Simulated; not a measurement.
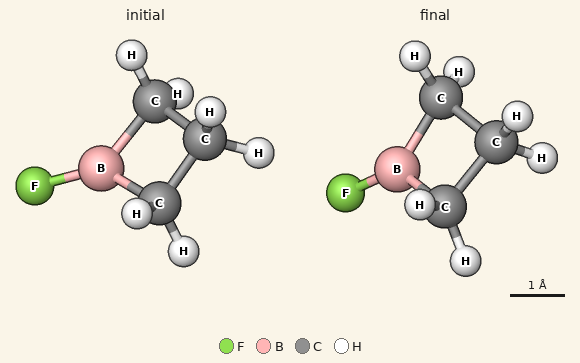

The structure of C₃H₆BF (coarse preliminary run) before (left) and after (right) a relaxation, at one scale.

A ball-and-stick model, seen at a tilt.

The start comes from a force field.

Theory: RKS PBE-D4/def2-SVP. Set-up: force threshold 0.03 eV/Å; at most 200 steps.

### What changed between the two?

Over 13 geometry steps the energy falls by 0.819 eV. The largest force component goes from 3.6 to 0.0087 eV/Å. The F atom moves most after the best rigid fit: 0.51 Å. By element the largest moves are F 0.51 Å, H 0.46 Å, C 0.17 Å, B 0.12 Å. Near-neighbour distances that change, for instance: C–C 1.488 → 1.570 Å, C–H 1.182 → 1.109 Å, B–F 1.394 → 1.333 Å, C–H 1.148 → 1.112 Å. Bond angles that change, for instance: B–C–H 110.7° → 120.8°, B–C–C 94.2° → 84.3°, C–B–C 84.0° → 93.8°. Among other motions, torsion angles change about B–C by about 20°, B–C by about 20°. The run took 12 s on 4 threads of Arm Neoverse V2, with other jobs on the host.
